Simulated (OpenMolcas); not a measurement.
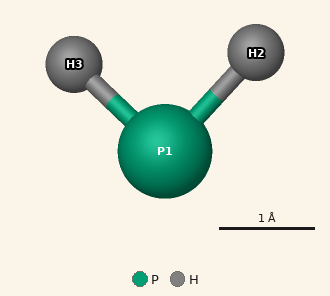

*The input geometry (ball-and-stick view, seen at a tilt; atoms are numbered from 1 in the order of the input).*

# PH2: single-point calculation

System: PH2, multiplicity 2.
Method: NEVPT2/pcseg-0 (OpenMolcas 26.06).

The geometry comes from this level: PBE0-D4/def2-TZVP.

## The input
```
>>> EXPORT MOLCAS_PRINT=2

&GATEWAY
 BasLib=$CurrDir
 Coord
 3
 angstrom
 P        0.525730      -0.309370       0.258210
 H        0.114640       1.051490       0.176750
 H       -0.640370      -0.742120      -0.434970
 Basis=pcseg-0
 Group=NoSym

&SEWARD

&RASSCF
 FileOrb=$CurrDir/step2.RasOrb
 Spin=2
 Nactel=3 0 0
 Inactive=7
 Ras2=3
 OrbListing=Nothing

&CASPT2
 SC-NEVPT2
 Frozen=5
```

Launch command:
```bash
export MOLCAS_MEM=1860
pymolcas step4.input > step4.log
```

## The program's output
```
--- Start Module: gateway ---

                                              &GATEWAY

                       available to each process: 1.9 GB of memory, 1 thread

 Basis Set     1 Label: P.PCSEG-0
 Basis set is read from library:.
 basistype.tbl is not found

 Basis Set     2 Label: H.PCSEG-0
 Basis set is read from library:.
 basistype.tbl is not found

++    Symmetry information:
      ---------------------

                    Character Table for C1

                             E
                    a        1  x, y, xy, Rz, z, xz, Ry, yz, Rx, I
--

++    Basis set information:
      ----------------------

      Basis set label: P.PCSEG-0.........

      Electronic valence basis set:
      ------------------
      Associated Effective Charge  15.000000 au
      Associated Actual Charge     15.000000 au
      Nuclear Model: Point charge

      Shell  nPrim  nBasis  Cartesian Spherical Contaminant
         s       9       4        X
         p       6       3        X

      Basis set label: H.PCSEG-0.........

      Electronic valence basis set:
      ------------------
      Associated Effective Charge   1.000000 au
      Associated Actual Charge      1.000000 au
      Nuclear Model: Point charge

      Shell  nPrim  nBasis  Cartesian Spherical Contaminant
         s       3       2        X
--

++    Molecular structure info:
      -------------------------

                    ************************************************
                    **** Cartesian Coordinates / bohr, angstrom ****
                    ************************************************

     Center  Label                x              y              z                     x              y              z
        1      P1               0.993486      -0.584625       0.487946              0.525730      -0.309370       0.258210
        2      H2               0.216638       1.987028       0.334009              0.114640       1.051490       0.176750
        3      H3              -1.210124      -1.402404      -0.821974             -0.640370      -0.742120      -0.434970

                    ***************************************
                    *    InterNuclear Distances / bohr    *
                    ***************************************

               1 P1            2 H2            3 H3
    1 P1       0.000000
    2 H2       2.690834        0.000000
    3 H3       2.690827        3.854892        0.000000

                    *******************************************
                    *    InterNuclear Distances / angstrom    *
                    *******************************************

               1 P1            2 H2            3 H3
    1 P1       0.000000
    2 H2       1.423928        0.000000
    3 H3       1.423924        2.039921        0.000000

                    **************************************
                    *    Valence Bond Angles / degree    *
                    **************************************
                          Atom centers                 Phi
                      2 H2       1 P1       3 H3        91.50
--

            Nuclear Potential Energy             11.40838568 au

--- Stop Module: gateway /rc=_RC_ALL_IS_WELL_ ---

--- Start Module: seward ---

                                              &SEWARD

                       available to each process: 1.9 GB of memory, 1 thread

               SEWARD will generate:
                  Multipole Moment integrals up to order  2
                  Kinetic Energy integrals
                  Nuclear Attraction integrals (point charge)
                  One-Electron Hamiltonian integrals
                  Velocity integrals
                  Orbital angular momentum around (  0.9024  -0.5310   0.4432 )
                  Velocity quadrupole around (  0.9024  -0.5310   0.4432 )
                  Two-Electron Repulsion integrals

                   Integrals are discarded if absolute value <: 1.00E-14
                   Integral cutoff threshold is set to       <: 1.00E-16

            Nuclear Potential Energy             11.40838568 au

      Basis set specifications :
      Symmetry species         a
      Basis functions           17

--- Stop Module: seward /rc=_RC_ALL_IS_WELL_ ---

--- Start Module: rasscf ---

                                              &RASSCF

                       available to each process: 1.9 GB of memory, 1 thread

      Header of the ONEINT file:
      --------------------------

      OrdInt status: non-squared

      Cartesian coordinates in angstrom:
      -----------------------------------------------------
      No.  Label        X            Y            Z
      -----------------------------------------------------
       1   P1         0.52573000  -0.30937000   0.25821000
       2   H2         0.11464000   1.05149000   0.17675000
       3   H3        -0.64037000  -0.74212000  -0.43497000
      -----------------------------------------------------
      Nuclear repulsion energy =   11.40838568

++    Wave function specifications:
      -----------------------------

      Number of closed shell electrons          14
      Number of electrons in active shells       3
      Max number of holes in RAS1 space          0
      Max nr of electrons in RAS3 space          0
      Number of inactive orbitals                7
      Number of active orbitals                  3
      Number of secondary orbitals               7
      Spin quantum number                      0.5
      State symmetry                             1
--

++    Orbital specifications:
      -----------------------

      Symmetry species                           1
                                                 a
      Frozen orbitals                            0
      Inactive orbitals                          7
      Active orbitals                            3
      RAS1 orbitals                              0
      RAS2 orbitals                              3
      RAS3 orbitals                              0
      Secondary orbitals                         7
      Deleted orbitals                           0
      Number of basis functions                 17
--

++    CI expansion specifications:
      ----------------------------

      Number of CSFs                             8
      Number of determinants                     9
      Number of root(s) required                 1
      Root chosen for geometry opt.              1
      CI root used                               1

      highest root included in the CI            1
      max. size of the explicit Hamiltonian      8
--

++    Optimization specifications:
      ----------------------------

      RASSCF algorithm: Conventional
      Maximum number of macro iterations       200
      Maximum number of SX iterations          100
      Threshold for RASSCF energy            1.000E-08
      Threshold for max MO rotation          1.000E-01
      Threshold for max BLB element          1.000E-04
      Level shift parameter                  5.000E-01
      Make Quasi-Newton update
--

      The MO-coefficients are taken from the file:
      step2.RasOrb
      Title: RASSCF average (pseudo-natural) orbitals

      Total molecular charge    0.00

      ************************************************************************************************************************
      *                                            Wave function control section                                             *
      ************************************************************************************************************************

                                         RASSCF iterations: Energy and convergence statistics
                                         ----------------------------------------------------

          iter iter root      energy       change     param      element    value   shift minimum  type update hh:mm:ss
 Nr of preliminary CI iterations:   1
        1   1    4    1  -341.42430314    0.00E+00  -5.15E-06    7  10 1 -2.04E-06   0.22   0.00    SX    NO    0:00:00
        2   1    3    1  -341.42430314   -1.97E-11   2.98E-06    7  10 1 -9.68E-07   0.22   0.00    SX    NO    0:00:00
        3   1    3    1  -341.42430314   -4.15E-12   1.87E-06    7  10 1 -5.57E-07   0.22   0.00    SX    NO    0:00:00
        4   1    2    1  -341.42430314   -1.71E-12   1.13E-06    7  10 1 -3.36E-07   0.22   0.00    SX    NO    0:00:00
      Convergence after  4 iterations
        5   1    2    1  -341.42430314   -7.39E-13   1.13E-06    8  11 1  1.91E-07   0.22   0.00    SX    NO    0:00:00

      ************************************************************************************************************************
                                                      Wave function printout:
                       occupation of active orbitals, and spin coupling of open shells (u,d: Spin up or down)
      ************************************************************************************************************************

      Note: transformation to natural orbitals
      has been made, which may change the order of the CSFs.

      printout of CI-coefficients larger than  0.05 for root  1
      energy=    -341.424303
      conf/sym  111     Coeff  Weight
             1  2u0  -0.99236 0.98478
             8  0u2  -0.11799 0.01392

      Natural orbitals and occupation numbers for root  1
      sym 1:   1.970864   1.000000   0.029136

      ************************************************************************************************************************
      *                                                    Final results                                                     *
      ************************************************************************************************************************

++    Final optimization conditions:
      ------------------------------

      Average CI energy                            -341.42430314
      RASSCF energy for state  1                   -341.42430314
      Super-CI energy                                -0.00000000
      RASSCF energy change                           -0.00000000
      Max change in MO coefficients               1.483E-06
      Max non-diagonal density matrix element     1.126E-06
      Maximum BLB matrix element                  1.909E-07
      (orbital pair   8,  11 in symmetry   1)
      Norm of electronic gradient            3.333E-07
--

      Final state energy(ies):
      ------------------------

::    RASSCF root number  1 Total energy:   -341.42430314
      Von Neumann Entropy (Root   1) =  0.60974

      Mulliken population analysis for root number:  1
      -----------------------------------------------

++    Molecular charges:
      ------------------

      Mulliken charges per centre
      ---------------------------

                P1      H2      H3
      Total   14.9899  0.9944  1.0157

      N-E      0.0101  0.0056 -0.0157

      Total electronic charge=   17.000000

      Total            charge=   -0.000000
--

      Expectation values of various properties for root number:  1
      -----------------------------------------------------------

++    Molecular properties:
      ---------------------

      Charge (e):
                      =   -0.0000
      Dipole Moment (debye):
      Origin of the operator (angstrom)=    0.4775   -0.2810    0.2345
                   X= -1.0727E+00               Y=  6.8673E-01               Z= -5.2086E-01           Total=  1.3760E+00
      Quadrupole Moment (debye*angstrom):
      Origin of the operator (angstrom)=    0.4775   -0.2810    0.2345
                  XX= -1.5856E+01              XY=  4.5858E-01              XZ= -3.9317E-01              YY= -1.5133E+01
                  YZ=  2.4623E-01              ZZ= -1.5250E+01
      In traceless form (debye*angstrom)
                  XX= -6.6493E-01              XY=  6.8788E-01              XZ= -5.8975E-01              YY=  4.1999E-01
                  YZ=  3.6935E-01              ZZ=  2.4493E-01
--

      Mulliken spin population analysis for root number:  1
      ---------------------------------------------------

++    Molecular charges:
      ------------------

      Mulliken spin population per centre
      ---------------------------

                P1      H2      H3
      Total    1.0391 -0.0391  0.0000

      Total electronic spin=    1.000000
--

      Average orbitals are written to the RASORB file
      Natural orbitals for root   1 are written to the RASORB.1 file
      Spin density orbitals for root   1 are written to the SPDORB.1 file

--- Stop Module: rasscf /rc=_RC_ALL_IS_WELL_ ---

--- Start Module: caspt2 ---

                                              &CASPT2

                       available to each process: 1.9 GB of memory, 1 thread

 ###############################################################################
 ###    WARNING: User changed nr of frozen orbitals.                         ###
 ###############################################################################

++    Wave function specifications:
      -----------------------------

      Number of closed shell electrons           4
      Number of electrons in active shells       3
      Max number of holes in RAS1 space          0
      Max number of electrons in RAS3 space      0
      Number of inactive orbitals                2
      Number of active orbitals                  3
      Number of secondary orbitals               7
      Spin quantum number                      0.5
      State symmetry                             1
      Number of CSFs                             8
      Number of CASSCF root(s) available         1
      NEVPT2 state passed to geometry opt.       1
      A file JOBMIX will be created
      This is a CASSCF or RASSCF reference function
--

++    Orbital specifications:
      -----------------------

      Symmetry species                           1
                                                 a
      Frozen orbitals                            5
      Inactive orbitals                          2
      Active orbitals                            3
      Secondary orbitals                         7
      Deleted orbitals                           0
      Number of basis functions                 17
--

++    NEVPT2 specifications:
      ----------------------

      Type of calculation                        SS-NEVPT2
      Internal contraction for energies          partially and strongly contracted
                                                 (PC-NEVPT2 and SC-NEVPT2)
      Denominator threshold for SC-NEVPT2        1.00E-09
      Fock operator                              state-specific
      0th-order Hamiltonian                      DYALL
      IPEA shift                                 0.00
      Real shift                                 0.00
      Imaginary shift                            0.00
      The input orbitals will be transformed to quasi-canonical
--

--------------------------------------------------------------------------------
 Estimated memory requirements:
  POLY3 :                   250248
  RHS:                      251044
  SIGMA :                   251008
  PRPCTL:                        0
 Available workspace:    232490972

++ NEVPT2 computation for group   1

********************************************************************************
 Multi-State initialization phase begins for group   1
--------------------------------------------------------------------------------
********************************************************************************
 Compute H0 matrices for state    1
--------------------------------------------------------------------------------
--------------------------------------------------------------------------------
 H0 matrices have been computed.

********************************************************************************
  NEVPT2 EQUATION SOLUTION
--------------------------------------------------------------------------------

  Total nr of NEVPT2 parameters:
   Before reduction:        1230
   After  reduction:         947

 Variance of |WF0>:       0.0860871478
-----------------------------------------------------------------------------------------------------------------------------

  FINAL PC-NEVPT2 RESULT:

      Reference energy:        -341.4243031420
      E2 (Non-variational):      -0.0369470458
      E2 (Variational):          -0.0369470458
      Total energy:            -341.4612501879
      Residual norm:              0.0000000000
      Reference weight:           0.98282

      Contributions to the PC-NEVPT2 correlation energy
      Active & Virtual Only:         -0.0030122388
      One Inactive Excited:          -0.0125793200
      Two Inactive Excited:          -0.0213554870

  FINAL SC-NEVPT2 RESULT:

      Reference energy:        -341.4243031420
      E2 (Non-variational):      -0.0368020890
      E2 (Variational):          -0.0368020890
      Total energy:            -341.4611052310
      Residual norm:              0.0000000000
      Reference weight:           0.98312

      Contributions to the SC-NEVPT2 correlation energy
      Active & Virtual only:         -0.0030089688
      One Inactive Excited:          -0.0124388834
      Two Inactive Excited:          -0.0213542368

   (Skip denominator check etc. with SC-NEVPT2 wavefunction)

   (Skipping property calculation,
    use PROP keyword to activate)
--

  Total SC-NEVPT2 energies:
::    SC-NEVPT2 Root  1     Total energy:   -341.46110523

  A NEW JOBIPH FILE NAMED 'JOBMIX' IS PREPARED.
********************************************************************************
--- Stop Module: caspt2 /rc=_RC_ALL_IS_WELL_ ---

.##################.
.# Happy landing! #.
.##################.

    Timing: Wall=1.49 User=1.09 System=0.39
```

## Summary

- outcome: converged
- total energy: −341.461105 hartree
- basis functions: 17
- hardware: 1 thread of Arm Neoverse V1, 24 GiB of memory available, shared host
- wall time: 1.7 s
- peak memory: 0.37 GiB
